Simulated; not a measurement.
# Atoms in Tl₂Se

Tl₂Se, tetragonal, space group P4₂/mnm (No. 136); a = 6.582 Å and c = 5.327 Å. This is the relaxed structure, by PBEsol.

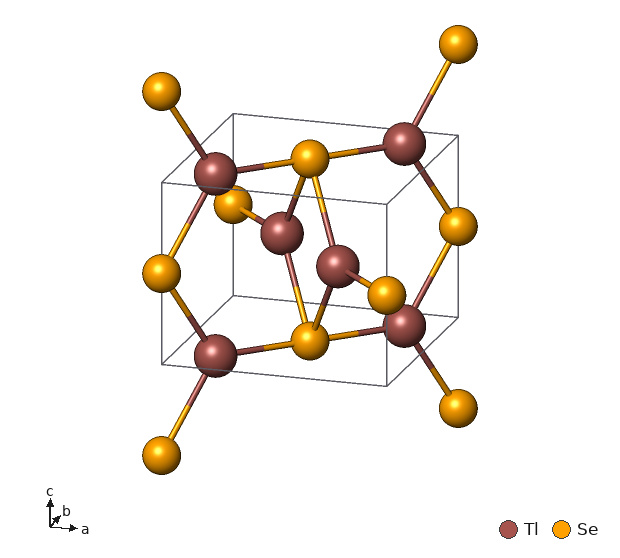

The frame is the conventional cell. Atoms beyond the cell are drawn where they complete the neighbours of those inside.

Each Tl has three Se neighbours, one at 2.96 Å and two at 3.16 Å, in a flat triangle. Each Se is bound to six Tl. Taken together, the bonds run through the whole crystal in three dimensions.

The conventional cell holds 2 formula units in 230.8 Å³, which makes a density of 7.02 g/cm³. The structure was constructed for the calculation and doesn't come from an experiment.

Measured cost: 24 s on 8 threads of Arm Neoverse V2, shared host (cell relaxation, PBEsol, Tl2Se, 6 atoms, k-mesh 6×6×8, cutoff 420 eV).
